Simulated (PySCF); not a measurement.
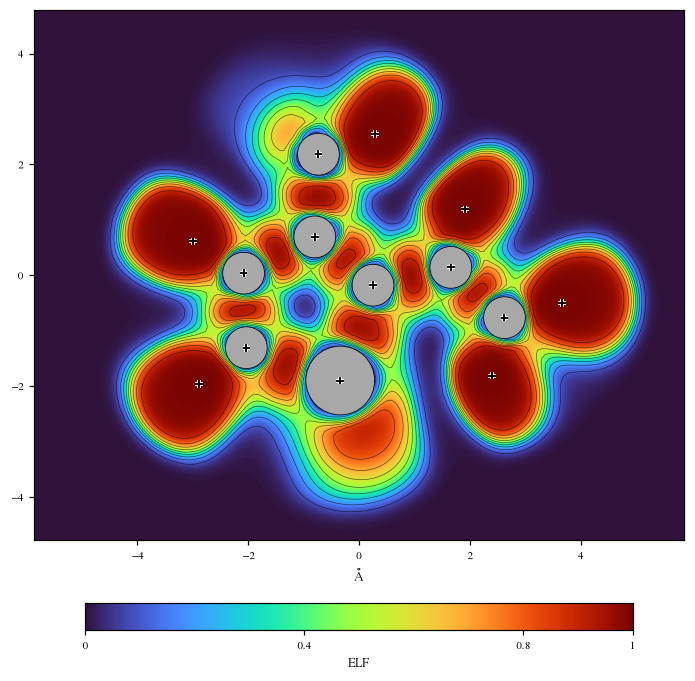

The electron localisation function on a plane through atoms (crosses mark nuclei in the plane; grey discs cover the cores).

The calculation used CAM-B3LYP/def2-SVPD, SCF density, gas phase (PySCF).

Candidates:
A. C₇H₉P
B. C₄H₆N₂S
C. F₄H₂In₂O₂

Which candidate gave the map?

Answer. Candidate A: C₇H₉P on the plane of atoms C7, C6 and H14, which holds C, P and H. C–C (1.33 Å): the ELF peaks at about 0.95 between the atoms: a short, multiple covalent bond. C–P (1.80 Å): the ELF peaks at about 0.95 between the atoms: a shared electron pair.

Cost: 3 timed runs behind this (TDDFT CAM-B3LYP/def2-SVPD; inputs of 10 to 17 atoms) took 28 s to 5.9 min of wall time each, on one thread of Arm Neoverse V1 or Arm Neoverse V2. The hosts were shared with other jobs.
